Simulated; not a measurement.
# H$_{2}$Ti$_{3}$: what the fields show

Input

```
crystal:
  periodic: [false, false, false]
  atoms:
    - {symbol: Ti, position_ang: [1.460616, 0.359516, 0.568815]}
    - {symbol: Ti, position_ang: [-0.721066, 1.410621, -0.267315]}
    - {symbol: Ti, position_ang: [-0.333836, -0.801968, -0.134103]}
    - {symbol: H, position_ang: [1.512802, -1.118839, -0.553256]}
    - {symbol: H, position_ang: [-1.918515, 0.150661, 0.385848]}
basis:
  gaussian: {orbitals: def2-TZVP, initial_orbitals: start.molden}
hamiltonian: {xc: pbe0, dispersion: d4}
scf: {omitted_lower_state_checks: [starts]}
output: {orbitals: {seedname: orbitals}}
```

Run with:

```sh
dft run in.yaml --threads 4 --pin off --events-out ev --progress --plain --max-ram 3916MiB
```

Geometry: PBE0-D4/def2-TZVP.

Computed with RKS PBE0-D4/def2-TZVP.

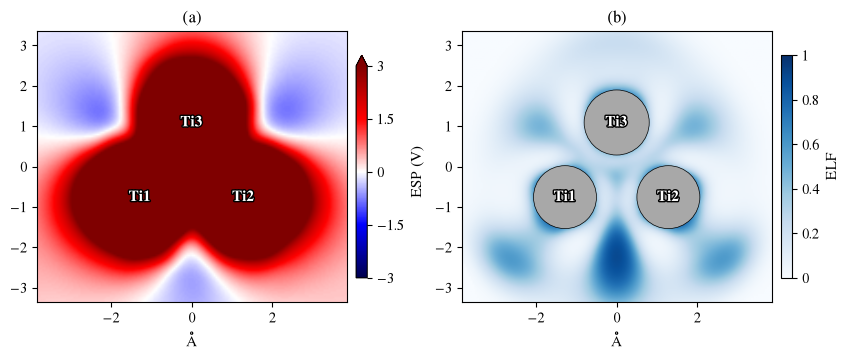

Figure 1. (a) molecular electrostatic potential; (b) electron localisation function on the plane of atoms Ti1, Ti3 and Ti2. Grey discs cover the atomic cores in the ELF map.

Question: What does the map show?

Answer:
- The plane passes through Ti nuclei.
- Ti–Ti (2.25 Å): the ELF is about 0.25 at the midpoint.
- In this plane, outside the dense part of the molecule, the potential is most negative (−0.8 V) near H4, which lies off the plane.

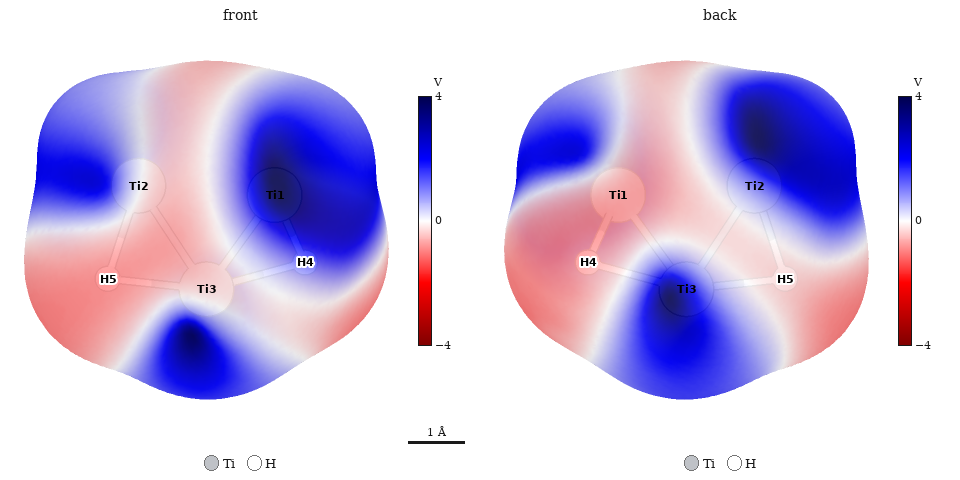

Figure 2. The electrostatic potential painted on the density surface at 0.002 e/bohr³, seen from the front and from behind; the colour scale runs from red (negative) to blue (positive).

Question: Which sites attract a positive test charge, and which a negative one?

Answer: A positive charge is drawn to the negative regions and a negative charge to the positive ones. The most negative region (about −1.0 V, or −23 kcal/mol for a unit charge) lies over H4 and H5, the most positive (about +3.9 V, or +90 kcal/mol for a unit charge) over Ti1, Ti2 and Ti3.

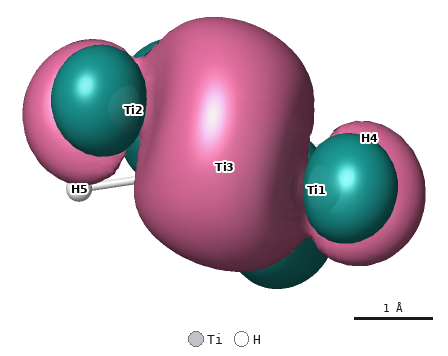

Figure 3. The HOMO−1 at ±0.08 Å⁻³ᐟ² (teal and pink are the two phases), seen from one side.

Question: What is the character of this orbital?

Answer: Its weight (Hirshfeld) is mainly on Ti1 (about 35 %), Ti2 (about 35 %) and Ti3 (about 25 %). Its energy is −3.94 eV.

The PBE0-D4/def2-TZVP single point behind this (5 atoms in its input) took 5.5 s (wall time) on 4 threads of Arm Neoverse V1. The host was shared, so the time is rough. The program was a development build.
